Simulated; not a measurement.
Single-point calculation, with input and output: CdAg$_{4}$

CdAg$_{4}$ (slab, 5 atoms in the cell), computed with DFT, r2SCAN, plane waves, PAW, no spin polarisation.

Figures and captions count atoms from 1; the log counts them from 0 in places.

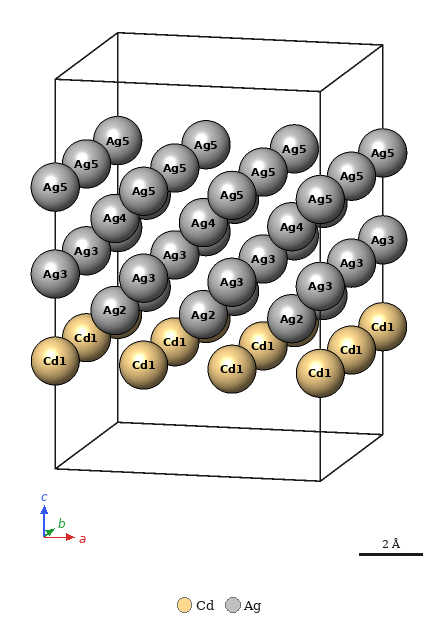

The structure (spheres-only view of the 3 × 2 repeat of the cell, with the vacuum cut short, seen slightly off an axis; atoms are numbered from 1 in the order of the input).

Input:
```yaml
crystal:
  lattice:
    - [2.9021649875, 0.0, 0.0]
    - [0.0, 4.1042810855, 0.0]
    - [0.0, 0.0, 21.8043]
  atoms:
    - { symbol: Cd, position: [0.0, 0.0, 0.370702045] }
    - { symbol: Ag, position: [0.5, 0.5, 0.4315707167] }
    - { symbol: Ag, position: [0.0, 0.0, 0.5000000003] }
    - { symbol: Ag, position: [0.5, 0.5, 0.5684292841] }
    - { symbol: Ag, position: [0.0, 0.0, 0.6292979539] }
kpoints:
  mp_grid: { grid: [14, 10, 1] }
scf:
  occupations: { method: fermi_dirac, width: 0.05 }
  mixing: { preconditioner: ldos }
  convergence: { dr2_threshold: 0.0001 }
hamiltonian:
  xc: r2scan
  pseudopotentials: { kind: paw }
output:
  forces: true
  stress: true
  eigenvalues: true
efield:
  axis: 3
  amplitude: 0
  dipole_correction: true
```

Machine: 2 threads of Intel Xeon (Sapphire Rapids), 64 GiB of memory available, shared host.

Launched with:
```bash
dft run input.yaml --threads 2 --pin off --max-ram 4096MiB --backend cpu --events-out ev --progress --plain --runs-dir out
```

What the program printed:
```
Warning: scf.convergence.dr2_threshold = 1e-4 eV is looser than this run's default, which is 1e-7 eV or tighter. The error in the forces grows as the threshold's square root, so leave the key out unless less accurate forces are enough
Warning: output.stress: scf.convergence.dr2_threshold = 1e-4 eV is looser than the 5e-10 eV advised for a printed stress (1e-10 eV for each atom of the cell: 5). What an SCF threshold leaves in a stress goes as its square root, and in the free energy as the threshold itself, and one threshold admits the most on a small cell: of the crystals measured, under no hybrid functional and no lock of the moments, on runs that ended without the residual-converged pass, on stresses that held no estimate of that error, the worst erred by over 100 MPa in a component at 1e-7 eV an atom and by under 5 at 1e-10. Set scf.convergence.dr2_threshold to 5e-10 eV or tighter. The threshold is an SCF's pass mark: one that does not reach it within its budget of iterations ends unconverged, or closes short of it on a stop that the run arms, and scf.convergence.dr2_threshold's page says what that costs each kind of run
Engine: dft, x86_64-unknown-linux-gnu
Pseudopotentials: kind: paw
Pseudopotential: Cd, paw, valence charge 20, recommended cutoff 500 eV (meta_gga), Cd.paw
Pseudopotential: Ag, paw, valence charge 19, recommended cutoff 500 eV (meta_gga), Ag.paw
Functional definition: r2SCAN
  parameter k0 = 0.174
  parameter k1 = 0.065
  parameter a1 = 4.9479
  exchange = r2scan_x(k0 = k0, k1 = k1, a1 = a1)
  correlation = r2scan_c
Crystal: 5 atoms, lattice volume = 259.718 Å³
Basis set: ecut = 500 eV, 6603 PW (Γ), exchange–correlation on 96×120×640 points (64 copies of the dense FFT grid, shifted against one another)
Bands: 58, of which v1, the nominal top of the filled ones, is band 48 counted from 1 (47 counted from 0)
Symmetry: 4 space group operations
Space group: Pmm2 (ITA 25), of the structure as read, at distance tolerance 6.4e-5 Å
k-points: 48 of 140
Non-local potential: Cd, projectors of the file, l = 0: 3, l = 1: 2, l = 2: 2, l = 3: 1
Non-local potential: Ag, projectors of the file, l = 0: 3, l = 1: 2, l = 2: 2, l = 3: 1
PAW form: soft (Blöchl's): semilocal exchange-correlation on the pseudo side does not see the compensation charge
PAW frozen core: Cd, regenerated for the run's functional (the file was generated under x = pbe(κ = 0.804, μ = 0.2195149727645171), c = pbe(β = 0.06672455060314922))
PAW frozen core: Ag, regenerated for the run's functional (the file was generated under x = pbe(κ = 0.804, μ = 0.2195149727645171), c = pbe(β = 0.06672455060314922))
PAW one-centre angular grid: Cd, 590 points (default); XC on 160 Gauss nodes
PAW one-centre angular grid: Ag, 590 points (default); XC on 160 Gauss nodes
Initial density: superposition of atomic densities (neutral atoms: chi_scale 0, normalization atom), corrected by the library's trained network
Initial wavefunctions: pseudopotential atomic-orbital guess
Functional: x = r2scan, c = r2scan; τ floored in thin density (d = 2e-4 eV/Å³)
SCF iter   1: F=—  HF=-38682.693990 eV  |F-HF|=—  |Δ(HF+E_count)|=         —  Δρ=6.08e-3  dr2=1.36e-1  dr2_τ=8.42e-3  ethr=1.77e-3  p=-0.012 e·Å  D=-8.16e-3 V/Å  ΔV_dip=0.18 eV  dr2_dipole=1.45e-2  V_vac-E_F(+/−)=4.17/3.99 eV  ⟨swp⟩=7.8  Hψ=11492  notcnv=0  defer=54
efield: sawtooth ramp at fractional position 0.9500 (placed from the atoms, in the widest stretch of the axis that holds none; the zero of the levels goes with the place), width 0.1000; the density the first Hamiltonian is built on has a dipole p = -0.012 e·Å; the dipole correction subtracts the counter field D = -8.16e-3 V/Å, which shifts the + side's vacuum level by +0.18 eV against the − side's; the planar-averaged density in the ramp window peaks in size at 3.2e-5 e/Å³
SCF iter   2: F=—  HF=-38682.714253 eV  |F-HF|=—  |Δ(HF+E_count)|=   2.03e-2  Δρ=7.49e-3  dr2=1.26e-1  dr2_τ=6.21e-3  ethr=1.42e-4  p=0.002 e·Å  D=1.29e-3 V/Å  ΔV_dip=-0.03 eV  dr2_dipole=9.62e-5  V_vac-E_F(+/−)=3.78/3.81 eV  ⟨swp⟩=3.0  Hψ=5769  notcnv=0  defer=147
SCF iter   3: F=—  HF=-38682.682410 eV  |F-HF|=—  |Δ(HF+E_count)|=   3.18e-2  Δρ=5.26e-4  dr2=2.67e-3  dr2_τ=1.54e-4  ethr=1.31e-4  p=-0.004 e·Å  D=-2.75e-3 V/Å  ΔV_dip=0.06 eV  dr2_dipole=8.27e-4  V_vac-E_F(+/−)=3.90/3.84 eV  ⟨swp⟩=2.2  Hψ=4263  notcnv=0  defer=147
SCF iter   4: F=—  HF=-38682.682656 eV  |F-HF|=—  |Δ(HF+E_count)|=   2.46e-4  Δρ=2.44e-4  dr2=2.49e-4  dr2_τ=1.25e-5  ethr=2.78e-6  p=-0.003 e·Å  D=-2.07e-3 V/Å  ΔV_dip=0.05 eV  dr2_dipole=4.28e-5  V_vac-E_F(+/−)=3.88/3.83 eV  ⟨swp⟩=2.0  Hψ=4399  notcnv=0  defer=147
iter 5 did not close the SCF: its close was put off for the readings that it lacked (scf_convergence_deferred on its scf_iter line)
SCF iter   5: F=-38682.682694 eV  HF=-38682.682713 eV  |F-HF|=1.90e-5  |Δ(HF+E_count)|=   5.71e-5  Δρ=1.07e-4  dr2=3.94e-5  dr2_τ=2.37e-6  ethr=2.60e-7  p=-0.003 e·Å  D=-2.02e-3 V/Å  ΔV_dip=0.04 eV  dr2_dipole=2.25e-6  V_vac-E_F(+/−)=3.87/3.83 eV  ⟨swp⟩=2.0  Hψ=4854  notcnv=0  defer=147
iter 6 met the thresholds in force, and the SCF goes on: an eigenvalue changes by 12.68 meV, over its tolerance of 11.55 meV (output.eigenvalues, Limitations)
SCF iter   6: F=-38682.682719 eV  HF=-38682.682719 eV  |F-HF|=3.35e-7  |Δ(HF+E_count)|=   6.11e-6  Δρ=2.80e-5  dr2=3.17e-6  dr2_τ=1.15e-7  ethr=4.10e-8  p=-0.003 e·Å  D=-2.05e-3 V/Å  ΔV_dip=0.04 eV  dr2_dipole=1.61e-7  V_vac-E_F(+/−)=3.87/3.82 eV  ⟨swp⟩=13.3  Hψ=14337  notcnv=0
iter 7 met the thresholds in force, and the SCF goes on: an eigenvalue changes by 12.08 meV, over its tolerance of 10.00 meV (output.eigenvalues, Limitations)
SCF iter   7: F=-38682.682721 eV  HF=-38682.682721 eV  |F-HF|=2.82e-7  |Δ(HF+E_count)|=   2.11e-6  Δρ=9.81e-6  dr2=3.00e-7  dr2_τ=1.43e-8  ethr=3.31e-9  p=-0.003 e·Å  D=-2.11e-3 V/Å  ΔV_dip=0.05 eV  dr2_dipole=2.47e-8  V_vac-E_F(+/−)=3.87/3.82 eV  ⟨swp⟩=5.2  Hψ=8433  notcnv=0
Mixer restart at iter 7: flushing history
iter 8 met the thresholds in force, and the SCF goes on: an eigenvalue changes by 26.08 meV, over its tolerance of 12.08 meV (output.eigenvalues, Limitations)
SCF iter   8: F=-38682.682709 eV  HF=-38682.682722 eV  |F-HF|=1.33e-5  |Δ(HF+E_count)|=   1.10e-6  Δρ=1.60e-5  dr2=9.21e-6  dr2_τ=3.53e-8  ethr=3.12e-10  p=-0.003 e·Å  D=-2.30e-3 V/Å  ΔV_dip=0.05 eV  dr2_dipole=4.32e-6  V_vac-E_F(+/−)=3.87/3.82 eV  ⟨swp⟩=4.8  Hψ=9175  notcnv=0  κ⁻¹=1.0e0(r=1)
iter 9 met the thresholds in force, and the SCF goes on: an eigenvalue changes by 16.49 meV, over its tolerance of 12.08 meV (output.eigenvalues, Limitations)
SCF iter   9: F=-38682.682715 eV  HF=-38682.682722 eV  |F-HF|=7.03e-6  |Δ(HF+E_count)|=   3.12e-7  Δρ=9.62e-6  dr2=4.87e-6  dr2_τ=8.64e-9  ethr=3.12e-10  p=-0.003 e·Å  D=-2.12e-3 V/Å  ΔV_dip=0.05 eV  dr2_dipole=2.35e-6  V_vac-E_F(+/−)=3.87/3.82 eV  ⟨swp⟩=2.5  Hψ=7742  notcnv=0  κ⁻¹=1.4e-2(r=2)
SCF iter  10: F=-38682.682721 eV  HF=-38682.682722 eV  |F-HF|=2.72e-7  |Δ(HF+E_count)|=   3.05e-7  Δρ=4.60e-6  dr2=3.01e-7  dr2_τ=2.68e-9  ethr=3.12e-10  p=-0.003 e·Å  D=-2.20e-3 V/Å  ΔV_dip=0.05 eV  dr2_dipole=1.59e-10  V_vac-E_F(+/−)=3.87/3.82 eV  ⟨swp⟩=2.0  Hψ=8405  notcnv=0
the search or the solves at the SCF's close seem to have found levels that the self-consistency loop had missed (the run counts 1). By its estimate they hold under 1e-12 electrons; where the run keeps them, the occupations were computed again with them
SCF 1 converged in 10 iterations: F = -38682.682721 eV  dr2 = 3.01e-7
  greatest PAW one-centre occupation: 1.001 electrons in one spin orbital (limit 2), on the Cd atom at site 0 (counted from 0), in its partial waves of l = 0
```

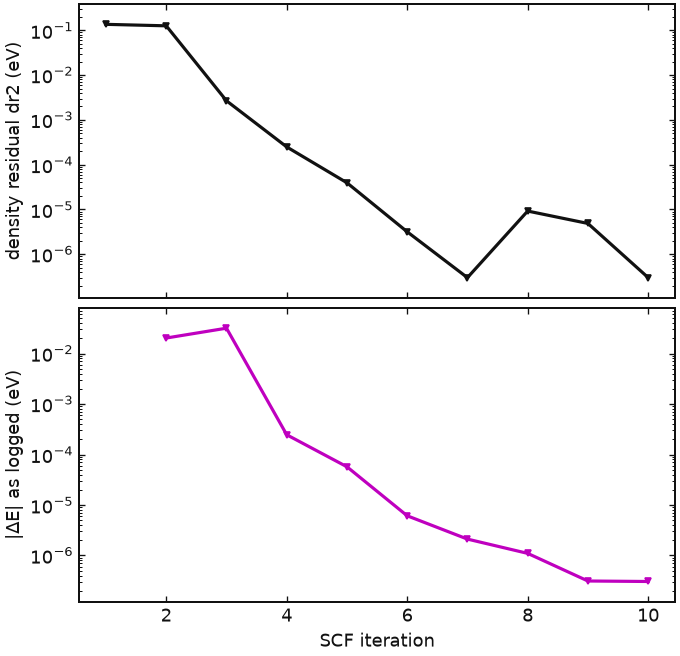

Convergence of the self-consistent field: density residual dr2 and size of the energy change against the SCF iteration. The residual comes down, with one marked jump up, by a factor of about 30, at step 8.

```
SCF converged after 10 iterations
an eigenvalue changed by more than its tolerance at an iteration that met the thresholds in force, so the SCF went on 4 times, its first undamped step at iteration 7: the last check found none over its tolerance
Free energy (F): -38682.682721 eV
Harris-Foulkes:  -38682.682722 eV  (|F-HF|=2.72e-7)
Internal energy: -38682.668745 eV  (E = F + TS)
E sigma→0 (E₀):  -38682.675733 eV
Entropy (-TS):   -0.013976 eV (-2.795 meV/atom)
Fermi energy:    3.295989 eV
Dipole field:    D = -0.002185 V/Å  (p = -0.003136 e·Å, saw-weighted, corrected)
Work function:   Φ+ = 3.8689 eV   Φ− = 3.8212 eV
Levels:          The Fermi level and band energies are counted from a zero that moves with the ramp; work functions are not
--- Per-component energies (eV) ---
  E_band       = -2733.852908
  E_kinetic    = 2617.971544
  E_local      = -127423.057828  (includes V_loc(G=0)·N_el)
  E_nonlocal   = 358.355732
  E_hartree    = 62593.015914
  E_xc         = -880.967493
  E_vxc        = -1297.122541  (∫ρ·V_xc dr)
  E_paw        = -19794.985726  (= ΣΔE_a)
  E_vpaw       = -2269.729628  (= ΣTr[D̂ρ^β])
  E_aug_tail   = 0.000252  (compensation charges beyond the density's cutoff)
  E_vtau       = 93.867597  (kinetic-family band-sum trace: ∫τ·v_τ [+ j·A + Jᵃ·Aᵃ] dr)
  E_efield     = 0.000003  (sawtooth field / dipole correction)
  E_vefield    = -0.006153  (∫n·V_field dr)
  E_ewald      = 43849.600870
  E_core_change = -2.602014  (= ΣΔE_core)
  E_smearing   = -0.013976  (= −TS)
  E_closure    = -0.000000  (closes the sum)
  Σ components = -38682.682721   (vs F -38682.682721, Δ=0.00e0)
--- Forces (eV/Å), atoms counted from 1 ---
  atom   1  Cd     0.00000000     0.00000000    -0.36256045
  atom   2  Ag     0.00000000     0.00000000     0.16982252
  atom   3  Ag     0.00000000     0.00000000     0.26229911
  atom   4  Ag     0.00000000     0.00000000    -0.03721811
  atom   5  Ag     0.00000000     0.00000000    -0.03222009
  max |Σ_I F_I| component: 1.23e-4 eV/Å
--- Stress (GPa, compression-positive) ---
       -0.075810       0.000000       0.000000
        0.000000       0.015578       0.000000
        0.000000       0.000000       0.383362
  P = ⅓ Tr σ = 0.1077 GPa (1.077 kbar)
--- Band table (eV; the first three rows and the last of 48) ---
  k-point 0: bands = ["-102.5993", "-91.7583", "-91.5548", "-91.4218", "-91.1543", "-62.7587", "-62.7182", "-62.7066", "-54.4058", "-54.3486", "-54.3184", "-54.2067", "-54.1663", "-54.1151", "-54.0489", "-54.0250", "-53.9977", "-53.7834", "-53.7617", "-53.7479", "-6.8062", "-6.1867", "-6.0548", "-5.6615", "-5.6486", "-4.6612", "-3.3177", "-3.2486", "-2.9435", "-2.7343", "-2.3427", "-2.1780", "-2.0303", "-1.9482", "-1.7694", "-1.6119", "-1.4263", "-1.3265", "-1.2982", "-1.2794", "-1.1263", "-0.8725", "-0.7293", "-0.5906", "-0.5607", "-0.3833", "0.0193", "0.9610", "3.4660", "5.3122", "5.9565", "7.2992", "7.3549", "7.7077", "8.8478", "9.1027", "9.6238", "10.6812"]
  k-point 1: bands = ["-102.5993", "-91.7583", "-91.5548", "-91.4218", "-91.1543", "-62.7587", "-62.7182", "-62.7066", "-54.4058", "-54.3489", "-54.3183", "-54.2071", "-54.1657", "-54.1150", "-54.0493", "-54.0247", "-53.9977", "-53.7831", "-53.7621", "-53.7481", "-6.8036", "-6.1742", "-6.0757", "-5.6672", "-5.6459", "-4.5463", "-3.3097", "-3.2342", "-2.9349", "-2.7226", "-2.3601", "-2.1921", "-2.0145", "-1.8626", "-1.7657", "-1.6402", "-1.4406", "-1.3543", "-1.2932", "-1.2273", "-1.0159", "-0.8982", "-0.7410", "-0.5994", "-0.5971", "-0.3412", "-0.0011", "1.0135", "3.5347", "4.5490", "6.0136", "6.7353", "7.3822", "7.4432", "8.8649", "9.2017", "9.7656", "10.5404"]
  k-point 2: bands = ["-102.5993", "-91.7583", "-91.5548", "-91.4218", "-91.1543", "-62.7587", "-62.7183", "-62.7066", "-54.4059", "-54.3498", "-54.3181", "-54.2079", "-54.1642", "-54.1148", "-54.0502", "-54.0242", "-53.9977", "-53.7822", "-53.7629", "-53.7485", "-6.7971", "-6.1449", "-6.1203", "-5.6757", "-5.6451", "-4.2221", "-3.3062", "-3.1790", "-2.9161", "-2.6920", "-2.4825", "-2.0365", "-1.8997", "-1.8298", "-1.7529", "-1.6588", "-1.5889", "-1.3069", "-1.2641", "-1.0358", "-0.9776", "-0.8301", "-0.7753", "-0.6541", "-0.6039", "-0.2677", "-0.0473", "1.1942", "3.1284", "3.7322", "5.1291", "6.1243", "7.4815", "7.7030", "8.1681", "9.4429", "9.5709", "10.4219"]
  k-point 47: bands = ["-102.5959", "-91.7525", "-91.5491", "-91.4161", "-91.1488", "-62.7600", "-62.7544", "-62.7141", "-54.4057", "-54.3983", "-54.3397", "-54.1997", "-54.1996", "-54.1615", "-54.0762", "-54.0468", "-54.0177", "-53.8259", "-53.7774", "-53.7585", "-6.4626", "-6.3740", "-5.9965", "-5.9271", "-5.4793", "-3.2014", "-2.9947", "-2.6359", "-2.6146", "-2.5907", "-2.2523", "-2.0894", "-2.0287", "-1.9100", "-1.7225", "-1.7058", "-1.6831", "-1.0962", "-0.9113", "-0.8581", "-0.7246", "-0.5275", "-0.2114", "-0.0933", "-0.0251", "2.9516", "3.4957", "5.1627", "5.3330", "5.8837", "6.7094", "7.0593", "7.8339", "7.8972", "7.9793", "9.5627", "9.6192", "9.7770"]
```

Results in brief:

| quantity | value |
| --- | --- |
| outcome | converged |
| electrons treated | 96 |
| free energy | −38682.6827 eV |
| Fermi energy | 3.296 eV |
| largest force (length of the vector) | 0.363 eV/Å |
| wall time | 81 s (CPU time 2.7 min) |
| peak memory | 1.3 GiB |

Notes:

Settings chosen away from the usual ones: scf.mixing.preconditioner = "ldos", scf.convergence.dr2_threshold = 0.0001. These settings are looser than, or depart from, a standard set-up, so the numbers are not reference values for this system. The program warns: the SCF threshold is loose for the printed forces; the SCF threshold is looser than advised for the printed stress.
